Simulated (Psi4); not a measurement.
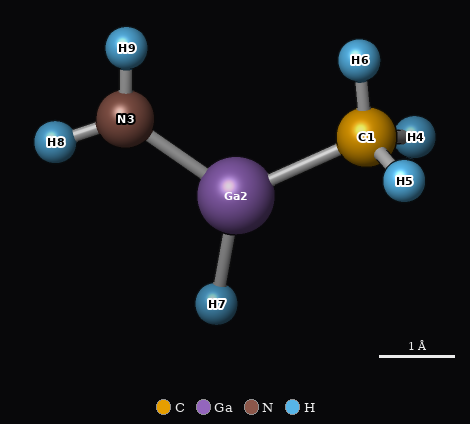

The structure as given in the input (ball-and-stick view, seen at a tilt; atoms are numbered from 1 in the order of the input). Sticks mark near contacts. Bond lengths as drawn: C–Ga 1.96 Å, C–H 1.09 Å, Ga–H 1.57 Å, Ga–N 1.82 Å and H–N 1.01 Å.

Excited-state calculation, with input and output: CH6GaN (part 1 of 2)

- system: CH6GaN, SMILES [CH3][GaH][NH2]
- method: EOM-CC2/6-31G*, RHF (Psi4 1.11)

The geometry comes from this level: PBE0-D4/def2-TZVP.

What the program printed
```
=> Loading Basis Set <=

    Name: 6-31G*
    Role: ORBITAL
    Keyword: BASIS

         ---------------------------------------------------------
                                   SCF
                              RHF Reference
                        1 Threads,   1525 MiB Core
         ---------------------------------------------------------

  ==> Geometry <==

    Molecular point group: c1
    Full point group: C1

    Geometry (in Bohr), charge = 0, multiplicity = 1:

       Center              X                  Y                   Z               Mass
    ------------   -----------------  -----------------  -----------------  -----------------
         C           -1.105982813218     2.463371442566    -2.149821950726    12.000000000000
         GA           0.391625136782    -0.326998157434    -0.221545420726    68.925573500000
         N           -0.707439573218    -0.847995647434     2.993256669274    14.003074004430
         H           -2.007193203218     1.752078532566    -3.866260190726     1.007825032230
         H            0.353830616782     3.800352672566    -2.737148830726     1.007825032230
         H           -2.517986173218     3.481555882566    -1.044899090726     1.007825032230
         H            2.478827646782    -2.196693177434    -1.174534300726     1.007825032230
         H           -0.056050983218    -2.225605987434     4.128793089274     1.007825032230
         H           -2.036672933218     0.203258992566     3.853837939274     1.007825032230

  Running in c1 symmetry.

  Rotational constants: A =      0.57701  B =      0.18465  C =      0.14360 [cm^-1]
  Rotational constants: A =  17298.20867  B =   5535.57802  C =   4304.93918 [MHz]
  Nuclear repulsion =  188.630644604394490

  Charge       = 0
  Multiplicity = 1
  Electrons    = 50
  Nalpha       = 25
  Nbeta        = 25

  ==> Algorithm <==

  SCF Algorithm Type is PK.
  DIIS enabled.
  MOM disabled.
  Fractional occupation disabled.
  Guess Type is SAD.
  Energy threshold   = 1.00e-08
  Density threshold  = 1.00e-08
  Integral threshold = 1.00e-12

  ==> Primary Basis <==

  Basis Set: 6-31G*
    Blend: 6-31G*
    Number of shells: 36
    Number of basis functions: 72
    Number of Cartesian functions: 77
    Spherical Harmonics?: true
    Max angular momentum: 2

  ==> Integral Setup <==

  Using in-core PK algorithm.
   Calculation information:
      Number of atoms:                   9
      Number of AO shells:              36
      Number of primitives:             97
      Number of atomic orbitals:        77
      Number of basis functions:        72

      Integral cutoff                 1.00e-12
      Number of threads:                 1

  Performing in-core PK
  Using 6909012 doubles for integral storage.
  We computed 209235 shell quartets total.
  Whereas there are 222111 unique shell quartets.

  ==> DiskJK: Disk-Based J/K Matrices <==

    J tasked:                  Yes
    K tasked:                  Yes
    wK tasked:                  No
    Memory [MiB]:             1144
    Schwarz Cutoff:          1E-12

  Minimum eigenvalue in the overlap matrix is 1.5386597664E-02.
  Reciprocal condition number of the overlap matrix is 3.1866473126E-03.
    Using symmetric orthogonalization.

  ==> Pre-Iterations <==

  SCF Guess: Superposition of Atomic Densities via on-the-fly atomic UHF (no occupation information).

   -------------------------
    Irrep   Nso     Nmo
   -------------------------
     A         72      72
   -------------------------
    Total      72      72
   -------------------------

  ==> Iterations <==

                        Total Energy        Delta E     RMS |[F,P]|

   @RHF iter SAD: -2014.09666650731310   -2.01410e+03   0.00000e+00
   @RHF iter   1: -2017.21538169615542   -3.11872e+00   3.63241e-02 ADIIS/DIIS
   @RHF iter   2: -2017.44078161920447   -2.25400e-01   3.87096e-02 ADIIS/DIIS
   @RHF iter   3: -2018.76807519895942   -1.32729e+00   2.37460e-03 ADIIS/DIIS
   @RHF iter   4: -2018.77649231332293   -8.41711e-03   2.93785e-04 ADIIS/DIIS
   @RHF iter   5: -2018.77681707279908   -3.24759e-04   8.34560e-05 DIIS
   @RHF iter   6: -2018.77685540262019   -3.83298e-05   2.61793e-05 DIIS
   @RHF iter   7: -2018.77685984242157   -4.43980e-06   7.88589e-06 DIIS
   @RHF iter   8: -2018.77686048863575   -6.46214e-07   2.52801e-06 DIIS
   @RHF iter   9: -2018.77686052958256   -4.09468e-08   9.10843e-07 DIIS
   @RHF iter  10: -2018.77686053433445   -4.75188e-09   1.89179e-07 DIIS
   @RHF iter  11: -2018.77686053463435   -2.99906e-10   3.42399e-08 DIIS
   @RHF iter  12: -2018.77686053464345   -9.09495e-12   6.98757e-09 DIIS
  Energy and wave function converged.

  ==> Post-Iterations <==

    Orbital Energies [Eh]
    ---------------------

    Doubly Occupied:

       1A   -378.810244     2A    -48.188032     3A    -42.519991
       4A    -42.516707     5A    -42.516213     6A    -15.520086
       7A    -11.196436     8A     -6.399046     9A     -4.494082
      10A     -4.488542    11A     -4.487620    12A     -1.192760
      13A     -1.181119    14A     -1.181031    15A     -1.178562
      16A     -1.176615    17A     -1.079794    18A     -0.916283
      19A     -0.629963    20A     -0.594277    21A     -0.544195
      22A     -0.540012    23A     -0.457015    24A     -0.400342
      25A     -0.380164

    Virtual:

      26A      0.088600    27A      0.131610    28A      0.134397
      29A      0.165049    30A      0.251956    31A      0.285021
      32A      0.302949    33A      0.315930    34A      0.330228
      35A      0.351303    36A      0.372806    37A      0.453017
      38A      0.478756    39A      0.603833    40A      0.668612
      41A      0.679065    42A      0.724668    43A      0.846445
      44A      0.881863    45A      0.899618    46A      0.989253
      47A      1.051118    48A      1.136419    49A      1.168747
      50A      1.184985    51A      1.222492    52A      1.259700
      53A      1.282338    54A      1.327579    55A      1.451738
      56A      1.475801    57A      1.504762    58A      1.994349
      59A      2.061707    60A      2.131180    61A      2.170561
      62A      2.380520    63A      2.490665    64A      2.533760
      65A      2.609233    66A      2.632173    67A      2.768816
      68A      3.325725    69A      3.365487    70A      3.402382
      71A      3.502520    72A      3.585700

    Final Occupation by Irrep:
              A
    DOCC [    25 ]
    NA   [    25 ]
    NB   [    25 ]

  @RHF Final Energy: -2018.77686053464345

   => Energetics <=

    Nuclear Repulsion Energy =            188.6306446043944902
    One-Electron Energy =               -3189.6367460054216281
    Two-Electron Energy =                 982.2292408663836341
    Total Energy =                      -2018.7768605346434470

Computation Completed

Properties will be evaluated at   0.000000,   0.000000,   0.000000 [a0]

Properties computed using the SCF density matrix

 Multipole Moments:

 ------------------------------------------------------------------------------------
     Multipole            Electronic (a.u.)      Nuclear  (a.u.)        Total (a.u.)
 ------------------------------------------------------------------------------------

 L = 1.  Multiply by 2.5417464519 to convert [e a0] to [Debye]
 Dipole X            :          3.0549150           -3.2328397           -0.1779247
 Dipole Y            :         -3.4070582            3.5222632            0.1152050
 Dipole Z            :         -0.1835671            0.3457456            0.1621785
 Magnitude           :                                                    0.2668918

 ------------------------------------------------------------------------------------

	total time  =          1 seconds =       0.02 minutes
 MINTS: Wrapper to libmints.

   Calculation information:
      Number of threads:                 1
      Number of atoms:                   9
      Number of AO shells:              36
      Number of SO shells:              36
      Number of primitives:             97
      Number of atomic orbitals:        77
      Number of basis functions:        72

      Number of irreps:                  1
      Integral cutoff                 1.00e-12
      Number of functions per irrep: [  72 ]

 OEINTS: Overlap, kinetic, potential, dipole, and quadrupole integrals
         stored in file 35.

      Computing two-electron integrals...done
      Computed 3206377 non-zero two-electron integrals.
        Stored in file 33.

	Wfn Parameters:
	--------------------
	Wavefunction         = CC2
	Number of irreps     = 1
	Number of MOs        = 72
	Number of active MOs = 61
	AO-Basis             = NONE
	Semicanonical        = false
	Reference            = RHF
	Print Level          = 1

	IRREP	# MOs	# FZDC	# DOCC	# SOCC	# VIRT	# FZVR
	-----	-----	------	------	------	------	------
	 A	   72	    11	    14	    0	    47	    0
	Transforming integrals...
	IWL integrals will be deleted.
	(OO|OO)...
	Presorting SO-basis two-electron integrals.
	Sorting File: SO Ints (nn|nn) nbuckets = 1
	Constructing frozen core operators
	Starting first half-transformation.
	Sorting half-transformed integrals.
	First half integral transformation complete.
	Starting second half-transformation.
	Two-electron integral transformation complete.
	(OO|OV)...
	Starting second half-transformation.
	Two-electron integral transformation complete.
	(OO|VV)...
	Starting second half-transformation.
	Two-electron integral transformation complete.
	(OV|OO)...
	Starting first half-transformation.
	Sorting half-transformed integrals.
	First half integral transformation complete.
	Starting second half-transformation.
	Two-electron integral transformation complete.
	(OV|OV)...
	Starting second half-transformation.
	Two-electron integral transformation complete.
	(OV|VV)...
	Starting second half-transformation.
	Two-electron integral transformation complete.
	(VV|OO)...
	Starting first half-transformation.
	Sorting half-transformed integrals.
	First half integral transformation complete.
	Starting second half-transformation.
	Two-electron integral transformation complete.
	(VV|OV)...
	Starting second half-transformation.
	Two-electron integral transformation complete.
	(VV|VV)...
	Starting second half-transformation.
	Two-electron integral transformation complete.
	Frozen core energy     =  -2037.63313837796613

	Size of irrep 0 of <ab|cd> integrals:      4.880 (MW) /     39.037 (MB)
	Total:                                     4.880 (MW) /     39.037 (MB)

	Size of irrep 0 of <ia|bc> integrals:      1.454 (MW) /     11.628 (MB)
	Total:                                     1.454 (MW) /     11.628 (MB)

	Size of irrep 0 of tijab amplitudes:       0.433 (MW) /      3.464 (MB)
	Total:                                     0.433 (MW) /      3.464 (MB)

	Nuclear Rep. energy          =    188.63064460439449
	SCF energy                   =  -2018.77686053464345
	One-electron energy          =   -316.64446912849581
	Two-electron energy          =    146.87010236742285
	Reference energy             =  -2018.77686053464458

	total time  =          1 seconds =       0.02 minutes
            **************************
            *                        *
            *        CCENERGY        *
            *                        *
            **************************

    Nuclear Rep. energy (wfn)     =  188.630644604394490
    SCF energy          (wfn)     = -2018.776860534643447
    Reference energy    (file100) = -2018.776860534644584

    Input parameters:
    -----------------
    Wave function   =     CC2
    Reference wfn   =     RHF
    Brueckner       =     No
    Memory (Mbytes) =     1600.0
    Maxiter         =     50
    R_Convergence   =     1.0e-07
    E_Convergence   =     1.0e-06
    Restart         =     Yes
    DIIS            =     Yes
    AO Basis        =     NONE
    ABCD            =     NEW
    Cache Level     =     2
    Cache Type      =     LOW
    Print Level     =     1
    Num. of threads =     1
    # Amps to Print =     10
    Print MP2 Amps? =     No
    Analyze T2 Amps =     No
    Print Pair Ener =     No
    Local CC        =     No
    SCS-MP2         =     False
    SCSN-MP2        =     False
    SCS-CCSD        =     False

MP2 correlation energy -0.5396000835886090
                Solving CC Amplitude Equations
                ------------------------------
  Iter             Energy              RMS        T1Diag      D1Diag    New D1Diag    D2Diag
  ----     ---------------------    ---------   ----------  ----------  ----------   --------
     0        -0.539600083588609    0.000e+00    0.000000    0.000000    0.000000    0.121478
     1        -0.538854184304858    5.428e-02    0.010257    0.030563    0.030563    0.121478
     2        -0.546979717104753    1.814e-02    0.011896    0.038976    0.038976    0.125879
     3        -0.548886029820932    1.146e-02    0.014885    0.053218    0.053218    0.128439
     4        -0.548785160948439    3.259e-03    0.015496    0.057544    0.057544    0.129726
     5        -0.548784835741527    1.473e-03    0.015749    0.059982    0.059982    0.130175
     6        -0.548771957848582    3.067e-04    0.015771    0.060251    0.060251    0.130268
     7        -0.548777287334975    1.084e-04    0.015781    0.060377    0.060377    0.130286
     8        -0.548776696495827    2.655e-05    0.015780    0.060372    0.060372    0.130288
     9        -0.548776975455227    7.412e-06    0.015780    0.060375    0.060375    0.130289
    10        -0.548776846599910    2.033e-06    0.015780    0.060375    0.060375    0.130289
    11        -0.548776885890673    6.985e-07    0.015780    0.060375    0.060375    0.130289
    12        -0.548776869999062    1.755e-07    0.015780    0.060375    0.060375    0.130289
    13        -0.548776874901749    5.035e-08    0.015780    0.060375    0.060375    0.130289

    Iterations converged.
```

The Psi4 run behind this (9 atoms in its input) took 19 s of wall time on one thread of Intel Xeon 6975P-C (Granite Rapids). The host was shared with other jobs, which can slow a run.
